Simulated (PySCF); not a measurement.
C$_{4}$H$_{13}$BGe

| atom | x (Å) | y (Å) | z (Å) |
| --- | --- | --- | --- |
| B | 1.3328 | 1.9371 | 0.9850 |
| C | 1.3675 | 1.0569 | -0.2792 |
| Ge | -0.1570 | -0.2670 | -0.1668 |
| C | -0.1499 | -1.3052 | -1.8723 |
| C | -1.8988 | 0.6739 | 0.0182 |
| C | 0.1075 | -1.4999 | 1.3714 |
| H | 0.7040 | 2.9256 | 1.0023 |
| H | 1.8973 | 1.6040 | 1.9560 |
| H | 1.2082 | 1.5962 | -1.2121 |
| H | 2.2640 | 0.4466 | -0.3832 |
| H | -0.9444 | -2.0457 | -1.8634 |
| H | 0.7943 | -1.8232 | -2.0116 |
| H | -0.3073 | -0.6498 | -2.7240 |
| H | -2.0602 | 1.3554 | -0.8118 |
| H | -1.9219 | 1.2499 | 0.9381 |
| H | -2.7203 | -0.0368 | 0.0392 |
| H | -0.6723 | -2.2560 | 1.3977 |
| H | 1.0667 | -2.0045 | 1.3030 |
| H | 0.0799 | -0.9482 | 2.3061 |

Geometry: GFN2-xTB.

These are results of PySCF 2.14.0, PBE0/def2-SVPD, SCF density, gas phase, not measurements.

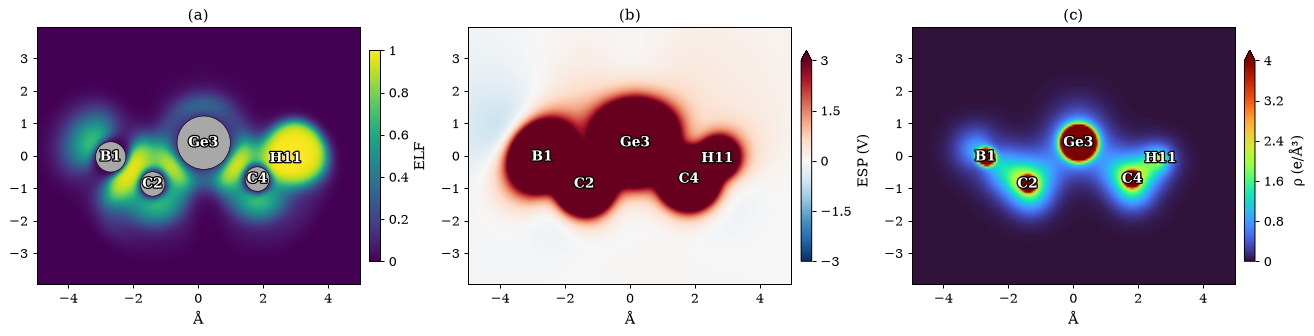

Figure 1. (a) electron localisation function; (b) electrostatic potential; (c) electron density on the plane of atoms C2, Ge3 and C4. Grey discs cover the atomic cores in the ELF map.

**Interpret the plot.**

The plane passes through B, C, Ge and H nuclei.
C–B (1.54 Å): the density is about 1.5 e/Å³ at the midpoint; the ELF peaks at about 0.95 between the atoms; a shared electron pair.
C–Ge (2.00 Å): the density is about 0.83 e/Å³ at the midpoint; the ELF peaks at about 0.95 in the valence shell of C, 0.7 Å from its nucleus, and is about 0.75 at the midpoint.
C–H (1.09 Å): ρ at the midpoint is about 1.9 e/Å³; the ELF climbs to about 1 towards the hydrogen, as it does in any bond to H (an ordinary covalent bond to hydrogen).
In this plane, outside the dense part of the molecule, the potential is most negative (−0.6 V) near H8, which lies off the plane.

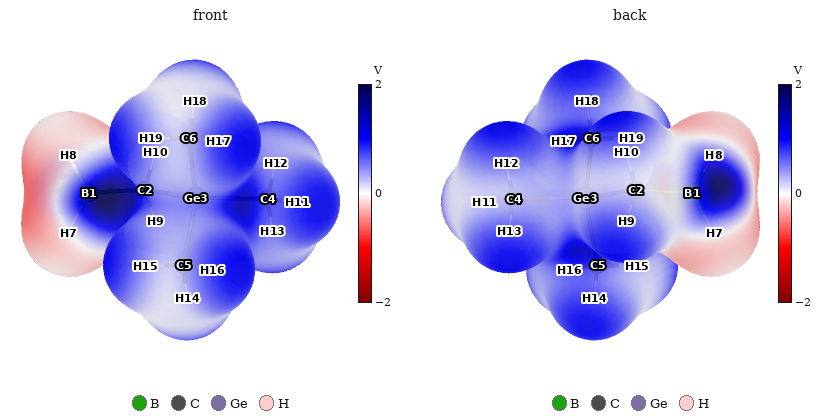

Figure 2. The molecular electrostatic potential painted on the density surface at 0.004 e/bohr³, seen from the front and from behind; the colour scale runs from red (negative) to blue (positive).

**Describe the electrostatic potential map.**

The most negative region (about −0.6 V) lies over H8, the most positive (about +1.8 V) over B1.

The TDDFT PBE0/def2-SVPD run behind this (19 atoms in its input) needed 1.8 min of wall time on one thread of Arm Neoverse N1, with a peak memory of 1 GiB. The host was shared with other jobs, which can slow a run.
